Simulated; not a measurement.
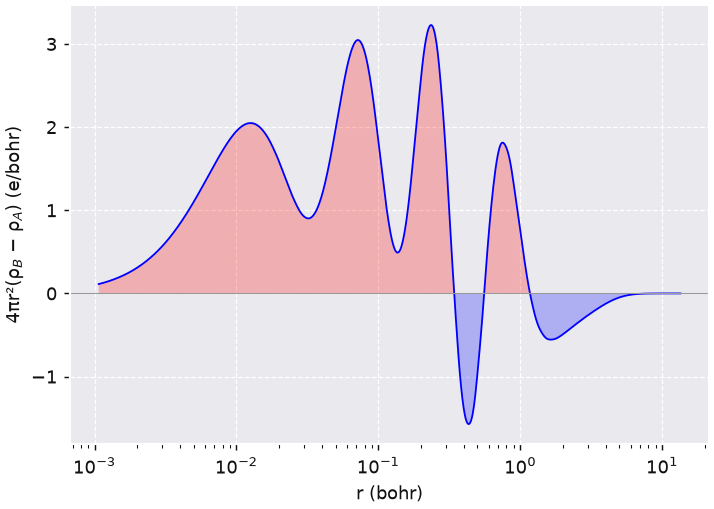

Two nuclei with the same 47 electrons, [Kr] 4d10 5s1 (high spin), were computed: Ag; Cd⁺. The calculation used the in-house radial solver at this level: scalar-relativistic Kohn-Sham, LB94 model potential, spin-polarised, spherical densities, finite nucleus.

The plot shows the radial density of run B less that of run A; on the logarithmic r axis, areas aren't charges.

### Which run is A and which is B? Where does the charge move?

A is Ag; B is Cd⁺. B holds 1.3 electrons more than A where the difference is positive (most at r = 0.24 bohr) and 1.3 electrons fewer where it is negative (most at r = 0.43 bohr), with no net change. The larger nuclear charge draws every shell in.

Of two timed runs behind this, the shorter took 7.3 s of wall time and the longer 8.5 s, on one thread (processor not recorded).
